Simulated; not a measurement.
**Geometry relaxation of SiH5OF (part 1 of 2)**

- system: SiH5OF
- method: RKS PBE-D4/def2-mTZVP

The input holds or restrains some coordinates. It belongs to a series of runs on one base structure; here: pulled along the bonds that form and break, towards end B. Figures and captions count atoms from 1; the log counts them from 0 in places.

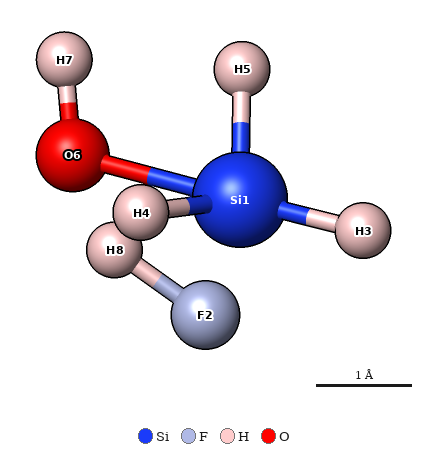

Fig. 1: The structure as given in the input (ball-and-stick view, seen at a tilt; atoms are numbered from 1 in the order of the input).

### Input file
```yaml
crystal:
  periodic: [false, false, false]
  atoms:
    - { symbol: Si, position_ang: [0.0, 0.0, 0.0] }
    - { symbol: F, position_ang: [0.0, 0.0, 1.94] }
    - { symbol: H, position_ang: [1.3768, 0.0, -0.4862] }
    - { symbol: H, position_ang: [-0.6877, 1.1914, -0.4862] }
    - { symbol: H, position_ang: [-0.6877, -1.1914, -0.4862] }
    - { symbol: O, position_ang: [-1.879, 0.0, 0.6243] }
    - { symbol: H, position_ang: [-2.4241, -0.6297, 0.053] }
    - { symbol: H, position_ang: [-1.1493, 0.0, 1.6846] }
basis:
  gaussian: { orbitals: def2-mTZVP }
hamiltonian:
  xc: pbe
  dispersion: d4
relax:
  f_tol: 0.15
  max_steps: 25
  restrain:
    - { distance: [0, 5], at: 1.68, k: 30.0 }
    - { distance: [7, 1], at: 0.92, k: 30.0 }
    - { distance: [0, 1], at: 2.79, k: 30.0 }
    - { distance: [7, 5], at: 2.21, k: 30.0 }
output:
  orbitals: {}
```

Launched with:
```bash
dft run input.yaml --threads 1 --pin off --max-ram 2048MiB --backend cpu --events-out ev --progress --plain --runs-dir out
```

### What the program printed
```
The last accepted step is kept in [file] (removed where the run ends without a failure and the disk answers)
Engine: dft, aarch64-unknown-linux-gnu
Functional definition: PBE
  parameter kappa = 0.804
  parameter beta = 0.06672455060314922
  exchange = pbe_x(kappa = kappa, mu = beta*pi^2/3)
  correlation = pbe_c(beta = beta)
729 factors; their error is unknown
mean field evaluation 1: about -12707.2553 eV, gradient 6.5e1 eV
mean field evaluation 2: about -12629.7968 eV, gradient 1.7e2 eV
mean field evaluation 4: about -12713.5164 eV, gradient 2.1e1 eV
mean field evaluation 8: about -12714.1910 eV, gradient 2.3e-1 eV
mean field evaluation 16: about -12714.1790 eV, gradient 3.3e-5 eV
mean field -12714.17896293 eV, -467.2374589078 hartree, gradient 3.3e-5 eV, S^2 0.000000; 0 other end points of the search recorded, 0 dependent functions left out
the calculation of the forces begins
reference -12714.17899724 eV, -467.2374601685 hartree; 18, 18 occupied and 62, 62 virtual orbitals, 729 factors
relax step   1: F+E_penalty+E_count = -12714.28035704 eV  Δ(F+E_penalty+E_count) = +0.000e0 eV  max|allowed force component| = 1.988e0 eV/Å  E_restraint = 25.95620082 eV  max|allowed force component, restraints' pulls added| = 2.416e1 eV/Å  Δτ_max = 0.0000 Å  (25 SCF iters, accepted)
  distance Si 0 - O 5 = 1.9800 Å
  distance H 7 - F 1 = 1.1773 Å
  distance Si 0 - F 1 = 1.9400 Å
  distance H 7 - O 5 = 1.2871 Å
these checks for a lower state are left out or cut short: starts, cluster_reference, orbital_swaps, neighbouring_geometries, increment
729 factors; their error is unknown
mean field -12713.97347554 eV, -467.2299073852 hartree, gradient 1.9e-5 eV, S^2 0.000000; 0 other end points of the search recorded, 0 dependent functions left out
[... from here on the field's lines of each further geometry are left out, up to the last ...]
relax step   2: F+E_penalty+E_count = -12714.07390270 eV  Δ(F+E_penalty+E_count) = +2.065e-1 eV  max|allowed force component| = 2.273e0 eV/Å  E_restraint = 11.24632381 eV  max|allowed force component, restraints' pulls added| = 1.639e1 eV/Å  Δτ_max = 0.1947 Å  (34 SCF iters, accepted)
relax step   3: F+E_penalty+E_count = -12714.04174216 eV  Δ(F+E_penalty+E_count) = +3.216e-2 eV  max|allowed force component| = 2.532e0 eV/Å  E_restraint = 2.85143947 eV  max|allowed force component, restraints' pulls added| = 8.129e0 eV/Å  Δτ_max = 0.1948 Å  (35 SCF iters, accepted)
relax step   4: F+E_penalty+E_count = -12714.77588578 eV  Δ(F+E_penalty+E_count) = -7.341e-1 eV  max|allowed force component| = 1.325e0 eV/Å  E_restraint = 0.07099439 eV  max|allowed force component, restraints' pulls added| = 1.339e0 eV/Å  Δτ_max = 0.1936 Å  (34 SCF iters, accepted)
relax step   5: F+E_penalty+E_count = -12715.49690158 eV  Δ(F+E_penalty+E_count) = -7.210e-1 eV  max|allowed force component| = 1.225e0 eV/Å  E_restraint = 0.02163147 eV  max|allowed force component, restraints' pulls added| = 8.440e-1 eV/Å  Δτ_max = 0.1947 Å  (29 SCF iters, accepted)
relax step   6: F+E_penalty+E_count = -12716.00183955 eV  Δ(F+E_penalty+E_count) = -5.049e-1 eV  max|allowed force component| = 1.039e0 eV/Å  E_restraint = 0.01664614 eV  max|allowed force component, restraints' pulls added| = 6.762e-1 eV/Å  Δτ_max = 0.1926 Å  (27 SCF iters, accepted)
relax step   7: F+E_penalty+E_count = -12716.36256730 eV  Δ(F+E_penalty+E_count) = -3.607e-1 eV  max|allowed force component| = 1.051e0 eV/Å  E_restraint = 0.01502046 eV  max|allowed force component, restraints' pulls added| = 5.617e-1 eV/Å  Δτ_max = 0.1949 Å  (27 SCF iters, accepted)
relax step   8: F+E_penalty+E_count = -12716.46910776 eV  Δ(F+E_penalty+E_count) = -1.065e-1 eV  max|allowed force component| = 6.567e-1 eV/Å  E_restraint = 0.01389698 eV  max|allowed force component, restraints' pulls added| = 5.537e-1 eV/Å  Δτ_max = 0.2000 Å  (32 SCF iters, accepted)
relax step   9: F+E_penalty+E_count = -12716.53833777 eV  Δ(F+E_penalty+E_count) = -6.923e-2 eV  max|allowed force component| = 1.296e0 eV/Å  E_restraint = 0.05345002 eV  max|allowed force component, restraints' pulls added| = 2.967e0 eV/Å  Δτ_max = 0.1949 Å  (34 SCF iters, accepted)
relax step  10: F+E_penalty+E_count = -12716.62926757 eV  Δ(F+E_penalty+E_count) = -9.093e-2 eV  max|allowed force component| = 6.082e-1 eV/Å  E_restraint = 0.02636337 eV  max|allowed force component, restraints' pulls added| = 1.742e0 eV/Å  Δτ_max = 0.2000 Å  (27 SCF iters, accepted)
relax step  11: F+E_penalty+E_count = -12716.70652551 eV  Δ(F+E_penalty+E_count) = -7.726e-2 eV  max|allowed force component| = 4.078e-1 eV/Å  E_restraint = 0.01107023 eV  max|allowed force component, restraints' pulls added| = 6.929e-1 eV/Å  Δτ_max = 0.2000 Å  (26 SCF iters, accepted)
the calculation of the forces begins
reference -12716.64647630 eV, -467.3281383514 hartree; 18, 18 occupied and 62, 62 virtual orbitals, 729 factors
relax step  12: F+E_penalty+E_count = -12716.74391958 eV  Δ(F+E_penalty+E_count) = -3.739e-2 eV  max|allowed force component| = 5.431e-1 eV/Å  E_restraint = 0.00640977 eV  max|allowed force component, restraints' pulls added| = 1.101e-1 eV/Å  Δτ_max = 0.2000 Å  (25 SCF iters, accepted)
```

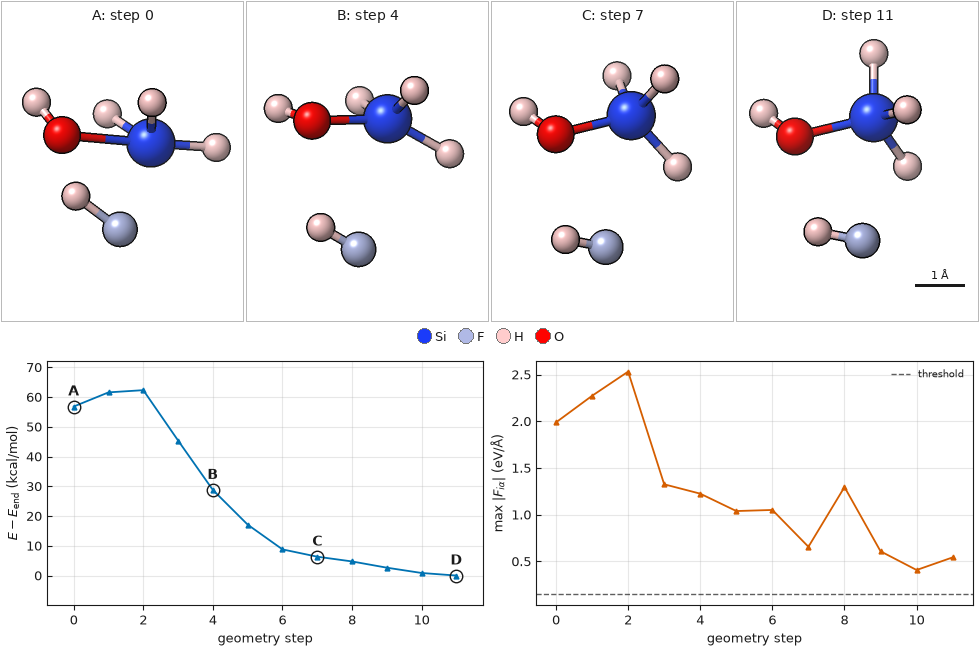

Fig. 2: Frames of the restrained relaxation (ball-and-stick view, seen at a tilt) above the curves, on which the letters mark them (the first geometry is step 0 here and step 1 in the log).

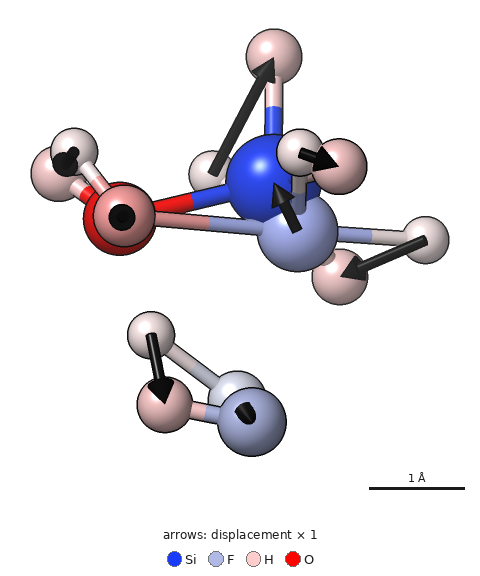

Fig. 3: Start (faint) and end (solid) with the displacements as black arrows, at true length (ball-and-stick view, seen at a tilt). The two geometries are laid on each other by the best rigid fit. After 11 geometry steps the energy has fallen by 56.8 kcal/mol. Largest force component: 2 eV/Å at the start, 0.54 eV/Å at the end. The atom that moves furthest after the best rigid fit is H5 (1.42 Å). Largest moves by element: H 1.42 Å, F 0.75 Å, Si 0.58 Å, O 0.50 Å. Distances before and after: Si1–O6 1.980 → 1.686 Å, F2–H8 1.177 → 0.934 Å, Si1–H5 1.459 → 1.504 Å, O6–H7 1.010 → 0.974 Å. Among the angles that change: H3–Si1–O6 178.9° → 113.0°, H4–Si1–O6 70.0° → 108.8°, H5–Si1–O6 70.0° → 106.6°. (Atoms are counted from 1 in the order of the input.)

```
  distance Si 0 - O 5 = 1.6861 Å
  distance H 7 - F 1 = 0.9341 Å
  distance Si 0 - F 1 = 2.7982 Å
  distance H 7 - O 5 = 2.1988 Å
729 factors; their error is unknown
mean field -12716.64644036 eV, -467.3281370305 hartree, gradient 2.6e-5 eV, S^2 0.000000; 1 other end points of the search recorded, 0 dependent functions left out
the calculation of the forces begins
reference -12716.64647630 eV, -467.3281383514 hartree; 18, 18 occupied and 62, 62 virtual orbitals, 729 factors
Total energy: -12716.74395552 eV, -467.3317206467 hartree
Atom 0 at    -0.409816    -0.111428    -0.398457 Å, force     0.080541    -0.050464    -0.346962 eV/Å
Atom 1 at     0.027400     0.707988     2.241114 Å, force     0.466464     0.255990     0.138450 eV/Å
Atom 2 at     0.829721    -0.767341     0.111560 Å, force    -0.002246    -0.015003    -0.004509 eV/Å
Atom 3 at    -0.232326     1.364128    -0.513342 Å, force     0.012060    -0.015834     0.016341 eV/Å
Atom 4 at    -0.705839    -0.679241    -1.758959 Å, force     0.015509     0.018807    -0.012427 eV/Å
Atom 5 at    -1.762625    -0.423001     0.558488 Å, force    -0.116946     0.005801     0.288055 eV/Å
Atom 6 at    -2.353994    -1.120448     0.224123 Å, force     0.087724     0.066529     0.042420 eV/Å
Atom 7 at    -0.843519     0.399643     2.378772 Å, force    -0.543107    -0.265826    -0.121367 eV/Å
Dipole moment:    -0.376926    -0.282992    -0.081110 e Å
```

### Trajectory as extended XYZ (Å, eV, eV/Å), 12 frames, from step=1 to step=12
```
8
Properties=species:S:1:pos:R:3:forces:R:3 step=1 energy=-12714.28036
Si    0.0000    0.0000    0.0000   -1.9884   0.1443  -0.3006
F     0.0000    0.0000    1.9400    0.3153   0.1875  -1.2953
H     1.3768    0.0000   -0.4862    1.1287  -0.1064   0.7155
H    -0.6877    1.1914   -0.4862    1.0402   1.1815  -0.6825
H    -0.6877   -1.1914   -0.4862    1.1756  -1.2766  -0.9110
O    -1.8790    0.0000    0.6243   -1.1809   0.3002   1.4840
H    -2.4241   -0.6297    0.0530    0.9305   0.4681   1.7660
H    -1.1493    0.0000    1.6846   -1.4211  -0.8987  -0.7762
8
Properties=species:S:1:pos:R:3:forces:R:3 step=2 energy=-12714.07390
Si   -0.0873    0.0017   -0.1313   -1.3203   0.0211   0.0694
F    -0.0095    0.0033    2.0998   -1.2804   0.0529  -1.3310
H     1.3782   -0.0023   -0.4736    0.3048  -0.1276   0.9146
H    -0.6817    1.2334   -0.5149    0.7990   1.8661  -1.0653
H    -0.6791   -1.2336   -0.5183    0.8355  -1.8260  -1.3324
O    -1.8930    0.0265    0.4865    0.0150   0.7651   2.2728
H    -2.4363   -0.6492    0.0481    0.1510  -0.5168   0.4867
H    -1.0422   -0.0094    1.8470    0.4953  -0.2349  -0.0148
8
Properties=species:S:1:pos:R:3:forces:R:3 step=3 energy=-12714.04174
Si   -0.1768    0.0027   -0.2637   -0.3362   0.0228   0.4261
F    -0.0274    0.0027    2.2392    1.1527   0.0142  -0.1983
H     1.3708   -0.0047   -0.4555   -0.5101  -0.1362   0.8472
H    -0.6736    1.2753   -0.5394    0.7032   2.5317  -1.3465
H    -0.6715   -1.2739   -0.5464    0.5796  -2.3888  -1.6015
O    -1.8924    0.0567    0.3563   -0.0418   0.7116   1.8627
H    -2.4420   -0.6719    0.0414    0.0027  -0.7414   0.3095
H    -0.9380   -0.0166    2.0114   -1.5502  -0.0140  -0.2992
```

Time and hardware: the PBE-D4/def2-mTZVP relaxation behind this (8 atoms in its input) took 26 s of wall time on one thread of Arm Neoverse V1, with a peak memory of 0.13 GiB. The host was shared, and the program was a development build.
